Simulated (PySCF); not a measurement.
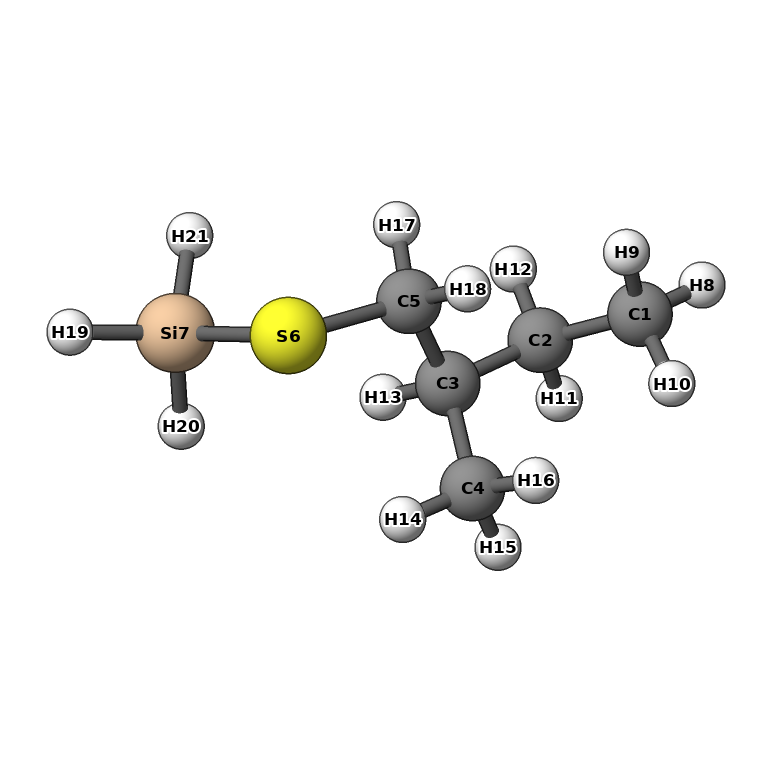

The computed structure is the end point of a PBE0-D3(BJ)/def2-SVP optimisation. No frequency run is at hand to confirm it as a minimum. Properties computed with GIAO WP04/pcSseg-1 NMR shielding, non-relativistic, gas phase (PySCF 2.14.0). Principal shieldings σ11 ≤ σ22 ≤ σ33, span Ω = σ33 − σ11, skew κ = 3(σiso − σ22)/Ω.

Give the shielding tensors of the S atoms.

| atom | σ11 | σ22 | σ33 | σiso | Ω | κ |
| --- | --- | --- | --- | --- | --- | --- |
| S6 | 495.5 | 533.4 | 826.2 | 618.4 | 330.7 | 0.77 |

Shieldings and span in ppm.

Time and hardware: the WP04/pcSseg-1 NMR shielding run behind this (21 atoms in its input) took 84 s (wall time) on one thread of Intel Xeon at 2.5 GHz, with a peak memory of 0.92 GiB. The host was shared with other jobs.
